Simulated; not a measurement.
# SnSe2/SnSe2 (1T multilayer): a band-gap study from PBE to G0W0 at the band limit

Wanted: the gap of SnSe2/SnSe2 (1T multilayer) by functionals, hybrids and G0W0, carried to the basis limit, with what remains uncertain.

Program: an electronic-structure code. Level of theory: density functionals, hybrids, G0W0, plane waves, PAW. Results are calculated unless marked as measured.

## (1) Set-up

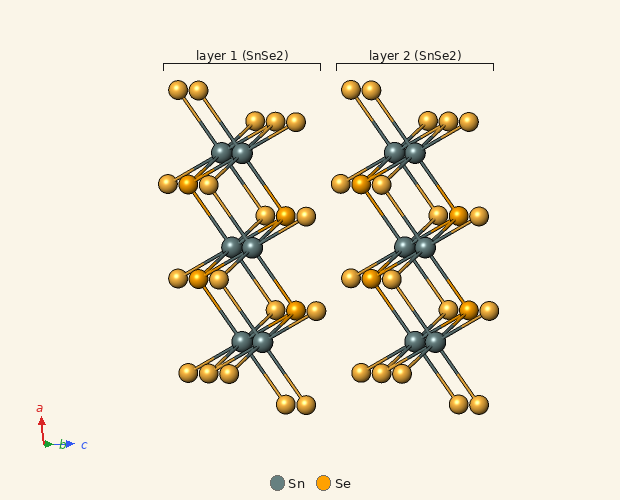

Start, viewed from the side, with the c axis across the page; tin teal, selenium orange. 2×1×1 cells are drawn. Some periodic images of atoms are drawn too.

The cell holds 6 atoms: 2 Sn and 4 Se. Its edges and angles: a = 3.870 Å, b = 3.870 Å, c = 46.000 Å, α = 90.0°, β = 90.0°, γ = 120.0°. It derives from Se2Sn1. Regions: layer 1 (SnSe2), 3 atoms (1 Sn and 2 Se); layer 2 (SnSe2), 3 atoms (1 Sn and 2 Se). Vacuum lies along c.

The start is a generated structure, not a measured one. At the settings of the band run the largest force is still 0.10 eV/Å. The Coulomb interaction is cut off across the vacuum.

## (2) Relaxing the structure

A relaxation at this level of theory: leftover forces would pass straight into the levels.

This step: DFT, PBE-D3(BJ), plane waves, PAW; PAW set soft_1.

input.yaml reads:

```yaml
crystal:
  lattice:
    - [3.87, 0.0, 0.0]
    - [-1.935, 3.3515183126, 0.0]
    - [0.0, 0.0, 46.0]
  atoms:
    - { symbol: Sn, position: [0.0, 0.0, 0.4319565218] }
    - { symbol: Se, position: [0.3333333333, 0.6666666667, 0.4663043478] }
    - { symbol: Se, position: [0.6666666667, 0.3333333333, 0.3976086956] }
    - { symbol: Sn, position: [0.0, 0.0, 0.5680434782] }
    - { symbol: Se, position: [0.3333333333, 0.6666666667, 0.6023913044] }
    - { symbol: Se, position: [0.6666666667, 0.3333333333, 0.5336956522] }
  periodic: [true, true, false]
kpoints:
  mp_grid: { grid: [6, 6, 1] }
hamiltonian:
  xc: pbe
  dispersion: d3bj
  pseudopotentials: { kind: paw, paw: { folder: soft_1 } }
scf:
  occupations: { method: fermi_dirac, width: 0.02 }
relax:
  f_tol: 0.01
  max_steps: 100
  cell: {}
```

Started as:

```bash
dft run input.yaml --threads 3 --pin off --max-ram 92160MiB --backend cuda --events-out ev --progress --plain --runs-dir out --devices 1 --max-vram 13GiB
```

Numbers of over 12 decimals in the logs are rounded to 6 here.

The log of the run:

```text
GPUs: using 1 of 1 available (devices: 1).
Engine: dft, x86_64-unknown-linux-gnu
Pseudopotentials: kind: paw
Pseudopotential: Sn, paw, valence charge 14, recommended cutoff 420 eV (normal), soft_1/Sn.paw
Pseudopotential: Se, paw, valence charge 16, recommended cutoff 420 eV (normal), soft_1/Se.paw
Functional definition: PBE
  parameter kappa = 0.804
  parameter beta = 0.066725
  exchange = pbe_x(kappa = kappa, mu = beta*pi^2/3)
  correlation = pbe_c(beta = beta)
device memory: the entry about to start is reckoned to put 4.9 GiB on a device that reports 45.7 GiB free (of which the cap on the GPU budget leaves the run 13.0 GiB)
GPU FFT provider: cuFFT
GPU libraries: cuBLAS 13.8.2, cuFFT 12.4.0, cuSOLVER 12.3.4
Crystal: 6 atoms, lattice volume = 596.637 Å³
Basis set: ecut = 420 eV, 11769 PW (Γ), exchange–correlation on 54×54×640 points (8 copies of the dense FFT grid, shifted against one another)
Bands: 56, of which v1, the nominal top of the filled ones, is band 46 counted from 1 (45 counted from 0)
Symmetry: 12 space group operations
Space group: P-3m1 (ITA 164), of the structure as read, at distance tolerance 8.4e-5 Å
k-points: 7 of 36
Non-local potential: Sn, projectors of the file, l = 0: 2, l = 1: 2, l = 2: 2, l = 3: 1
Non-local potential: Se, projectors of the file, l = 0: 2, l = 1: 2, l = 2: 3, l = 3: 1
PAW form: soft (Blöchl's): semilocal exchange-correlation on the pseudo side does not see the compensation charge
PAW one-centre angular grid: Sn, 590 points (default); XC on 64 Gauss nodes
PAW one-centre angular grid: Se, 590 points (default); XC on 64 Gauss nodes
Initial density: superposition of atomic densities (neutral atoms: chi_scale 0, normalization atom)
Initial wavefunctions: pseudopotential atomic-orbital guess
GPU buffer pool allocated for 233280 grid points (all kernels)
GPU transforms: local potential and band sums: pruned to the plane-wave sphere, on 25×25×320
Functional: x = pbe(κ = 0.804, μ = 0.219515), c = pbe(β = 0.066725)
iter 1 solved again at ethr=2.28e-3 eV; its pass at ethr=3.10e-3 eV (dr2=2.10e0 eV) is discarded
SCF iter   1: F=—  HF=-33929.254466 eV  |F-HF|=—  |Δ(HF+E_count)|=         —  Δρ=1.52e-2  dr2=2.10e0  ethr=2.28e-3  ⟨swp⟩=1.3  Hψ=2631  notcnv=0
preconditioner: auto → Resta (q_TF=auto, 1.998 Å⁻¹)  ε∞=1.5  [insulator: Δε(μ)=1.041 eV  Ē_g=15.566 eV  σ=0.020 eV  W_gap=1.00  n_scr=94 (ndim 8)  ℏωp=11.0 eV  f_vac=0.717  D(μ)=0.00/eV (n_scr^D=0)  ε∞_Penn≈1.5  vacuum switching on, ρ_ref=1.8e-2 e/Å³]
SCF iter   2: F=—  HF=-33928.728064 eV  |F-HF|=—  |Δ(HF+E_count)|=   5.26e-1  Δρ=6.63e-3  dr2=2.83e-1  ethr=2.28e-3  ⟨swp⟩=4.0  Hψ=746  notcnv=0
[...]
basis re-selected at this cell: Δ(F+E_penalty+E_count) = +1.593e-4 eV, ΔP = +0.000 N/m vs the last step (what re-selecting the basis moved, of the pressure what is left beyond the Pulay correction that the steps carried, after the strain that the cell walked since its last selection, with what the two solves' SCF thresholds leave and, on support functions, any second-order correction that the steps lacked; it is no m [...]
SCF converged after 7 iterations
Free energy (F): -33928.721061 eV
Harris-Foulkes:  -33928.721061 eV  (|F-HF|=2.84e-10)
Internal energy: -33928.721061 eV  (E = F + TS)
E sigma→0 (E₀):  -33928.721061 eV
Fermi energy:    -5.602332 eV
--- Per-component energies (eV) ---
  E_band       = -3000.918153
  E_kinetic    = 778.945078
  E_local      = -474841.890994  (includes V_loc(G=0)·N_el)
  E_nonlocal   = -1127.213824
  E_hartree    = 237057.765317
  E_xc         = -590.542993
  E_vxc        = -520.181921  (∫ρ·V_xc dr)
  E_paw        = -17263.448980  (= ΣΔE_a)
  E_vpaw       = -1406.106044  (= ΣTr[D̂ρ^β])
  E_aug_tail   = -0.000925  (compensation charges beyond the density's cutoff)
  E_ewald      = 222059.504263
  E_disp       = -1.838003  (pairwise vdW)
  E_smearing   = -0.000000  (= −TS)
  E_closure    = 0.000000  (closes the sum)
  Σ components = -33928.721061   (vs F -33928.721061, Δ=0.00e0)
--- Forces (eV/Å), atoms counted from 1 ---
  atom   1  Sn    -0.00000000    -0.00000000    -0.00084161
  atom   2  Se     0.00000000    -0.00000000    -0.00088848
  atom   3  Se    -0.00000000     0.00000000     0.00028408
  atom   4  Sn     0.00000000     0.00000000     0.00084161
  atom   5  Se     0.00000000    -0.00000000    -0.00028408
  atom   6  Se    -0.00000000     0.00000000     0.00088848
  max |Σ_I F_I| component: 0.00e0 eV/Å
--- 2D stress c σ (N/m, compression-positive) ---
       -0.037478      -0.000000       0.000000
       -0.000000      -0.037478       0.000000
        0.000000       0.000000      -0.000000
  P = ½ c Tr σ = -0.0375 N/m
--- Band table (eV; the first three rows and the last of 7) ---
  k-point 0: bands = [... 42 lower, -6.1673, -6.1673, -6.0454, -6.0454, -4.6883, -3.7971, -2.9252, -2.8128, ... 6 higher]
  k-point 1: bands = [... 42 lower, -7.0866, -6.2046, -6.1463, -5.9430, -3.9455, -3.6412, -2.2195, -1.8520, ... 6 higher]
  k-point 2: bands = [... 42 lower, -6.9739, -6.4545, -6.3969, -6.1033, -4.8551, -4.4767, -1.9290, -1.6811, ... 6 higher]
  k-point 6: bands = [... 42 lower, -7.2704, -7.2704, -6.4694, -6.4694, -4.6052, -3.8527, -1.1437, -1.1437, ... 6 higher]
  the weakly bound empty levels are not read free of the cell's end (no_gap_told)
--- Relaxed structure (4 steps of the walk, 4 accepted, 1 SCFs on fresh bases) ---
  F+E_penalty+E_count = -33928.72106148 eV   max|allowed force component| = 8.885e-4 eV/Å   (the final SCF, on the basis selected at the relaxed cell)
  cell:  # Å, volume = 587.2163 Å³
    - [3.839324, 0, 0]
    - [-1.919662, 3.324953, 0]
    - [0, 0, 46.0]
  atoms:
    - { symbol: Sn, position: [-1.3875962985807044e-18, 0, 0.435111] }
    - { symbol: Se, position: [0.333333, 0.666667, 0.469758] }
    - { symbol: Se, position: [0.666667, 0.333333, 0.400475] }
    - { symbol: Sn, position: [1.3875962985807044e-18, 0, 0.564889] }
    - { symbol: Se, position: [0.333333, 0.666667, 0.599525] }
    - { symbol: Se, position: [0.666667, 0.333333, 0.530242] }
```

It took 21 s on 1 × NVIDIA H100 80GB HBM3 (shared by 6 runs) with 3 threads of AMD EPYC 7R13 (Zen 3), shared host; peak memory 1.1 GiB; 20 s of CPU time.

The steps of the relaxation:

| step | energy less that of the first step (eV) | largest force component (eV/Å) | volume (Å³) |
| --- | --- | --- | --- |
| 1 | 0.0000 | 0.1038 | 596.64 |
| 2 | -0.0018 | 0.3283 | 579.29 |
| 3 | -0.0268 | 0.0211 | 587.05 |
| 4 | -0.0276 | 0.0009 | 587.22 |
| 5* | -0.0274 | 0.0009 | 587.22 |

Relaxation steps marked * repeat the geometry before them on a plane-wave basis chosen anew for their cell, so energy and pressure can jump there.

Forces are held to the 12 operations that the run works with; a distortion that breaks them can't arise in this run.

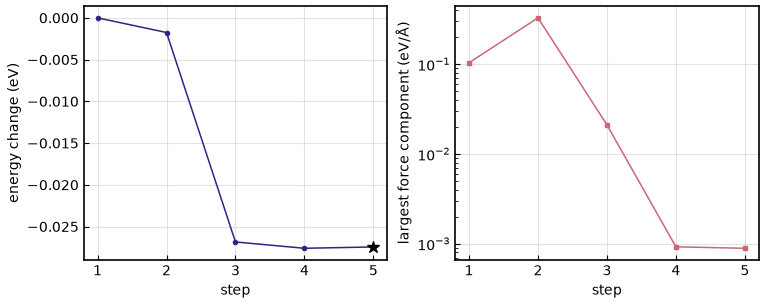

Energy and largest force along the relaxation. Stars mark steps on a basis chosen anew.

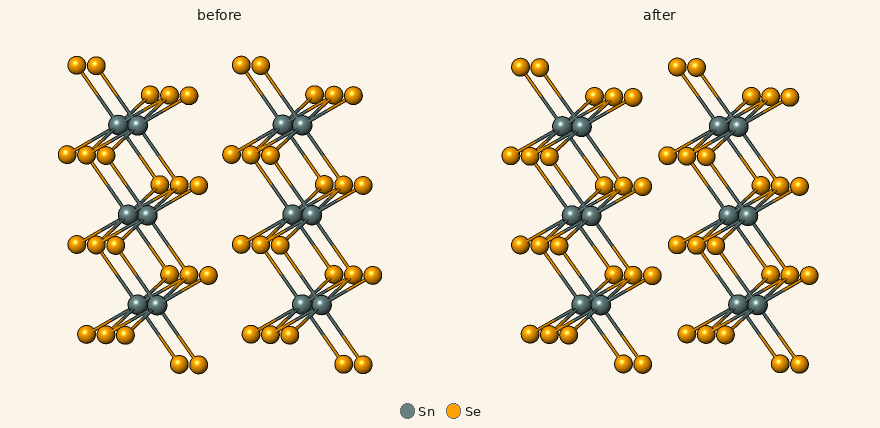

Before and after, at one scale.

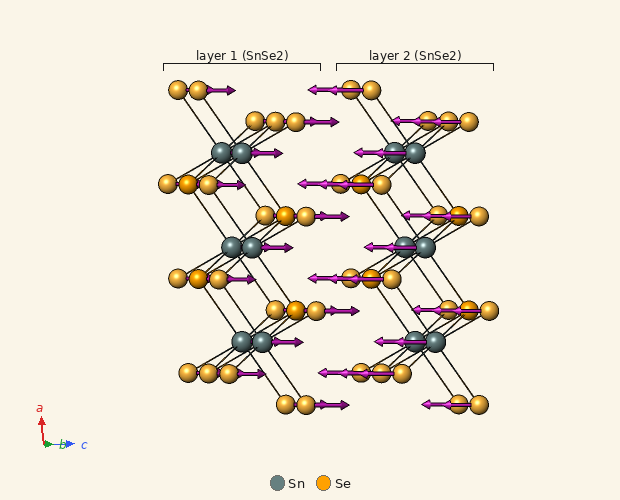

Displacements in the relaxation, exaggerated, measured against the changing cell; the longest in the cell stands for 0.16 Å. 2×1×1 cells are drawn. Some periodic images of atoms are drawn too.

| cell as run | before | after | change |
| --- | --- | --- | --- |
| a (Å) | 3.870 | 3.839 | -0.8 % |
| b (Å) | 3.870 | 3.839 | -0.8 % |

The atoms that moved most (Å, along periodic axes as changes of fractional coordinates times the final cell, across vacuum about the mean position):

| atom | dx | dy | dz | length |
| --- | --- | --- | --- | --- |
| Se2 | 0.000 | 0.000 | 0.159 | 0.159 |
| Se6 | 0.000 | 0.000 | -0.159 | 0.159 |
| Sn4 | 0.000 | 0.000 | -0.145 | 0.145 |
| Sn1 | 0.000 | 0.000 | 0.145 | 0.145 |
| Se3 | 0.000 | 0.000 | 0.132 | 0.132 |
| Se5 | 0.000 | 0.000 | -0.132 | 0.132 |

Final coordinates:

```xyz
6
Lattice="3.8393 0.0000 0.0000 -1.9197 3.3250 0.0000 0.0000 0.0000 46.0000" Properties=species:S:1:pos:R:3
Sn    0.0000    0.0000   20.0151
Se    0.0000    2.2166   21.6089
Se    1.9197    1.1083   18.4218
Sn    0.0000    0.0000   25.9849
Se    0.0000    2.2166   27.5782
Se    1.9197    1.1083   24.3911
```

## (3) PBE bands

The cheap functional maps the bands first; the places of the edges decide which points the dearer methods must see.

This step: DFT, PBE, plane waves, PAW; PAW set soft_1.

The cell differs from the one that the last finished run ended in (c 46.000 → 41.500 Å).

input.yaml reads:

```yaml
crystal:
  lattice:
    - [3.8393244952, 0.0, 0.0]
    - [-1.9196622476, 3.3249525462, 0.0]
    - [0.0, 0.0, 41.5]
  atoms:
    - { symbol: Sn, position: [0.0, 0.0, 0.4280748414] }
    - { symbol: Se, position: [0.3333333333, 0.6666666667, 0.4664791567] }
    - { symbol: Se, position: [0.6666666667, 0.3333333333, 0.3896829254] }
    - { symbol: Sn, position: [0.0, 0.0, 0.5719251586] }
    - { symbol: Se, position: [0.3333333333, 0.6666666667, 0.6103170746] }
    - { symbol: Se, position: [0.6666666667, 0.3333333333, 0.5335208433] }
  periodic: [true, true, false]
kpoints:
  mp_grid: { grid: [6, 6, 1] }
  band_path:
    path:
      - [0, 0, 0]
      - [0.5, 0, 0]
      - [0.3333333333333, 0.3333333333333, 0]
      - [0, 0, 0]
    npoints: 10
hamiltonian:
  xc: pbe
  pseudopotentials: { kind: paw, paw: { folder: soft_1 } }
scf:
  occupations: { method: fermi_dirac, width: 0.02 }
  n_extra_bands: 6
output:
  eigenvalues: true
  forces: true
  stress: true
  write_density: true
  write_potential: true
  elf: true
  volumetric_format: npy
```

The log of the run:

```text
[...]
GPUs: using 1 of 1 available (devices: 1).
[...]
GPU FFT provider: cuFFT
GPU libraries: cuBLAS 13.8.2, cuFFT 12.4.0, cuSOLVER 12.3.4
Crystal: 6 atoms, lattice volume = 529.771 Å³
Basis set: ecut = 420 eV, 10339 PW (Γ), exchange–correlation on 54×54×576 points (8 copies of the dense FFT grid, shifted against one another)
Bands: 52, of which v1, the nominal top of the filled ones, is band 46 counted from 1 (45 counted from 0)
Symmetry: 12 space group operations
[...]
k-points: 7 of 36
[...]
GPU buffer pool allocated for 209952 grid points (all kernels)
[...]
SCF iter  10: F=-33926.883062 eV  HF=-33926.883062 eV  |F-HF|=2.56e-8  |Δ(HF+E_count)|=   5.96e-8  Δρ=1.82e-6  dr2=3.54e-8  ethr=1.09e-10  ⟨swp⟩=23.7  Hψ=3918  notcnv=0
SCF 1 converged in 10 iterations: F = -33926.883062 eV  dr2 = 3.54e-8
[...]
NSCF: frozen V_eff on 31 k-points
SCF converged after 10 iterations
Free energy (F): -33926.883062 eV
[...]
Internal energy: -33926.883062 eV  (E = F + TS)
E sigma→0 (E₀):  -33926.883062 eV
Fermi energy:    -5.602398 eV
[...]
--- Forces (eV/Å), atoms counted from 1 ---
  atom   1  Sn    -0.00000000     0.00000000    -0.06810593
  atom   2  Se    -0.00000000     0.00000000    -0.02496534
  atom   3  Se     0.00000000    -0.00000000    -0.09594043
  atom   4  Sn    -0.00000000    -0.00000000     0.06810593
  atom   5  Se     0.00000000     0.00000000     0.09594043
  atom   6  Se    -0.00000000    -0.00000000     0.02496534
  max |Σ_I F_I| component: 6.94e-18 eV/Å
--- 2D stress c σ (N/m, compression-positive) ---
        2.366895      -0.000000       0.000000
        0.000000       2.366895       0.000000
        0.000000       0.000000       0.000000
  P = ½ c Tr σ = 2.3669 N/m
--- Band table (eV; the first three rows and the last of 7) ---
  k-point 0: bands = [... 42 lower, -6.1674, -6.1674, -6.0454, -6.0454, -4.6884, -3.7971, -2.9253, -2.8128, ... 2 higher]
  k-point 1: bands = [... 42 lower, -7.0867, -6.2046, -6.1463, -5.9430, -3.9456, -3.6412, -2.2195, -1.8520, ... 2 higher]
  k-point 2: bands = [... 42 lower, -6.9739, -6.4546, -6.3970, -6.1034, -4.8551, -4.4768, -1.9291, -1.6812, ... 2 higher]
  k-point 6: bands = [... 42 lower, -7.2705, -7.2705, -6.4694, -6.4694, -4.6053, -3.8528, -1.1438, -1.1438, ... 2 higher]
```

The job ended after 12 s (1 × NVIDIA H100 80GB HBM3 (shared by 6 runs) with 3 threads; peak memory 1.1 GiB).

Reading the cycles: dr2 is the Hartree energy of the density residual (eV), the measure of convergence; HF is the Harris–Foulkes estimate of the energy, which meets the free energy F at convergence.

Numbers from this step:

- filled bands: 46
- gap: 0.6642 eV
- valence top at: k = (0.150, 0.000, 0.000)
- conduction bottom at: M
- least direct gap: 0.9350 eV
- cell height: 41.5 Å
- thickness between outer atoms: 9.156 Å
- ionisation potential (top face): 5.940 eV
- electron affinity (top face): 5.276 eV

The gap is indirect, with the least direct gap 0.27 eV higher.

Electronic bands along the path, in eV, zero at the top of the highest nominally filled band:

| point | band 43 | band 44 | band 45 | band 46 | band 47 | band 48 | band 49 | band 50 |
| --- | --- | --- | --- | --- | --- | --- | --- | --- |
| Γ | -0.23 | -0.23 | -0.11 | -0.11 | 1.25 | 2.14 | 3.01 | 3.13 |
| M | -1.10 | -0.70 | -0.59 | -0.27 | 0.66 | 1.01 | 3.87 | 4.15 |
| K | -1.33 | -1.33 | -0.53 | -0.53 | 1.33 | 2.09 | 4.80 | 4.80 |
| Γ | -0.23 | -0.23 | -0.11 | -0.11 | 1.25 | 2.14 | 3.01 | 3.13 |

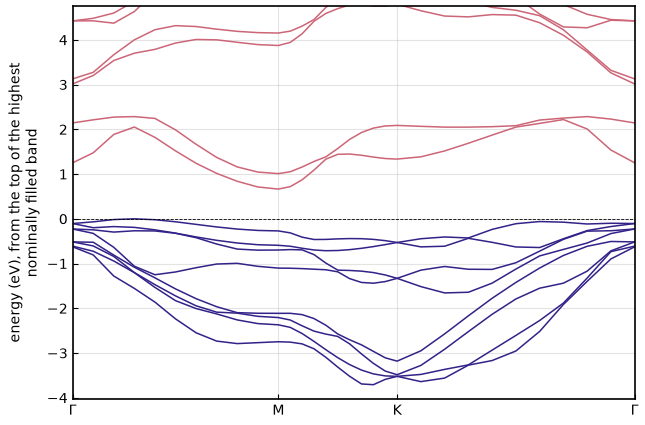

Electronic bands along the path; lines of filled and empty bands in two colours.

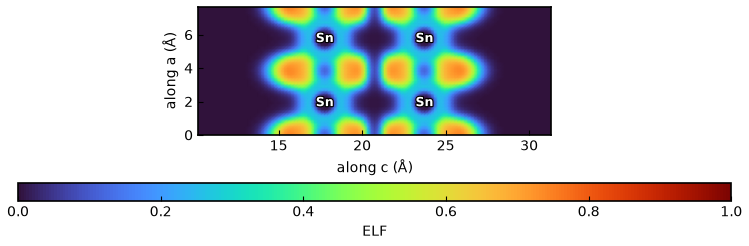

ELF in the ca plane at fractional y = 0.000, with atoms of Sn within 0.2 Å of it. It is the smooth field of the valence electrons, not physical close to the nuclei. The map starts off the cell's origin, so that atoms lie inside it. The far vacuum is left out of the map.

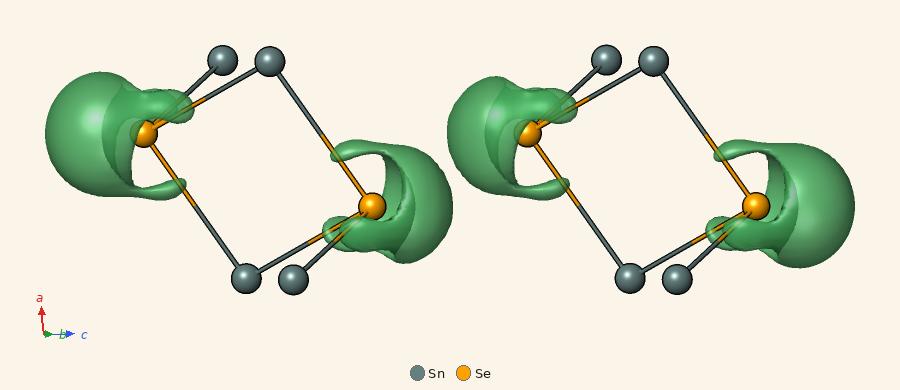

Surface of ELF = 0.79.

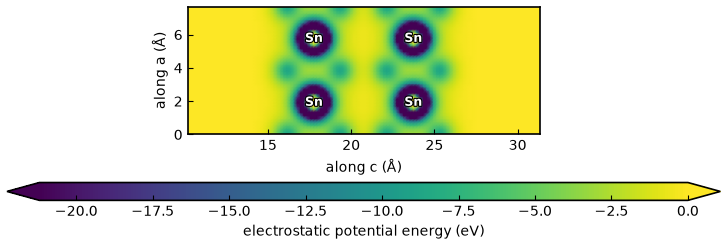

Electrostatic potential energy in the ca plane at fractional y = 0.000, with atoms of Sn within 0.2 Å of it. With pseudopotentials it is smooth inside the atoms' cores, unlike the true potential. The map starts off the cell's origin, so that atoms lie inside it. The far vacuum is left out of the map.

## (4) PBE+SOC

Spin-orbit coupling can split or shift the edges; a non-collinear run measures by how much.

This step: DFT, PBE with spin-orbit coupling, plane waves, PAW; PAW set soft_1.

input.yaml: that of step 3 with these lines changed.

```diff
@@ -17,13 +17,16 @@
     path:
-      - [0, 0, 0]
-      - [0.5, 0, 0]
-      - [0.3333333333333, 0.3333333333333, 0]
-      - [0, 0, 0]
-    npoints: 10
+      - [0.0, 0.0, 0.0]
+      - [0.5, 0.0, 0.0]
+      - [0.3333333333, 0.3333333333, 0.0]
+      - [0.15, 0.0, 0.0]
+    npoints: 1
 hamiltonian:
   xc: pbe
-  pseudopotentials: { kind: paw, paw: { folder: soft_1 } }
+  pseudopotentials: { kind: paw_fr, paw: { folder: soft_1 } }
 scf:
   occupations: { method: fermi_dirac, width: 0.02 }
-  n_extra_bands: 6
+  n_extra_bands: 12
+magnetization:
+  noncollinear: true
+  spin_orbit: true
 output:
@@ -32,5 +35 @@
   stress: true
-  write_density: true
-  write_potential: true
-  elf: true
-  volumetric_format: npy
```

The log of the run:

```text
[...]
GPUs: using 1 of 1 available (devices: 1).
[...]
non-collinear run that drives no moment, with spin-orbit: no starting moment large enough to seed its density (crystal.atoms[].spin), no starting occupations that ask for one, no magnetisation constraint and no magnetic field, so the semilocal B_xc is pinned to zero
[...]
k-point 1: bands = [... 88 lower, -6.1283, -6.1283, -5.9054, -5.9054, -3.9412, -3.9412, -3.6338, -3.6338, ... 8 higher]
  k-point 2: bands = [... 88 lower, -6.3644, -6.3644, -6.0736, -6.0736, -4.8424, -4.8424, -4.4657, -4.4657, ... 8 higher]
  k-point 6: bands = [... 88 lower, -6.5090, -6.5090, -6.4266, -6.4266, -4.5984, -4.5984, -3.8461, -3.8461, ... 8 higher]
[key lines of the parts left out:]
SCF converged after 10 iterations
Magnetization: |M| = 0.0000 μB,  M = (+0.0000, +0.0000, +0.0000) μB
Free energy (F): -33931.829095 eV
Fermi energy:    -5.573070 eV
P = ½ c Tr σ = 2.4208 N/m
```

Run time: 10 s. Hardware: 1 × NVIDIA H100 80GB HBM3 (shared by 6 runs) with 3 threads; peak memory 1.3 GiB; 13 s of CPU time.

This step gave:

```
gap                             : 0.6474 eV
valence top at                  : k = (0.150, 0.000, 0.000)
conduction bottom at            : M
least direct gap                : 0.9423 eV
ionisation potential (top face) : 5.905 eV
electron affinity (top face)    : 5.257 eV
```

The gap stands −0.02 eV against PBE.

(Part 1 of 2 ends here.)

[Paths, hosts, dates, memory and timing lines, banners, echoed tables and standing remarks are left out of the program output.]

[Logs are printed without paths, hosts, clocks, repeated set-up lines and the standing remarks that a program may print on its own settings, such as how far it seeks lower states.]

[Runs of the session that timed out or met a known fault of the program may be left out.]

[Cells called generated may have been cut or substituted from an entry of the Crystallography Open Database or the Materials Project.]

[Hosts, paths, dates, database ids (printed as entryN), source tags and the programs' standing remarks are cut or masked in the printed files.]
